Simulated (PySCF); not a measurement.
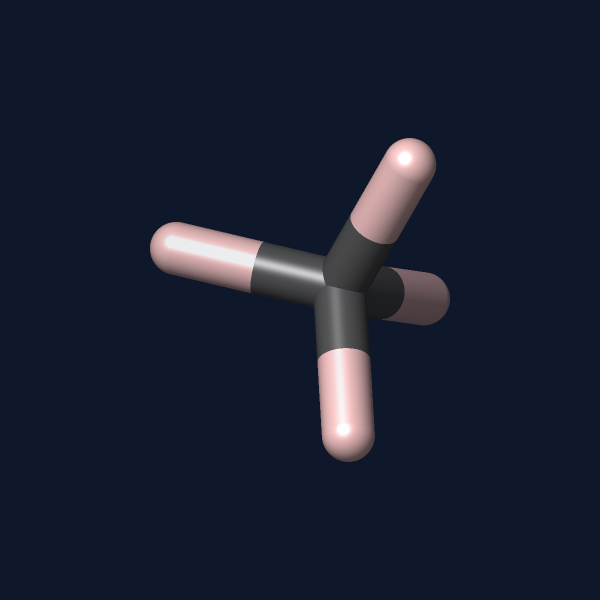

Colours: carbon dark grey, hydrogen pink.

The computed structure is the end point of a PBE0-D4/def2-TZVP optimisation. No frequency run is at hand to confirm it as a minimum.

Description:

The molecule is CH4. This geometry has Td symmetry. Coordination: 1 C tetrahedral.

The PBE0-D4/def2-TZVP relaxation behind this (5 atoms in its input) needed 4.8 s on 4 threads of AMD EPYC 7B13. The host was shared with other jobs, which can slow a run.
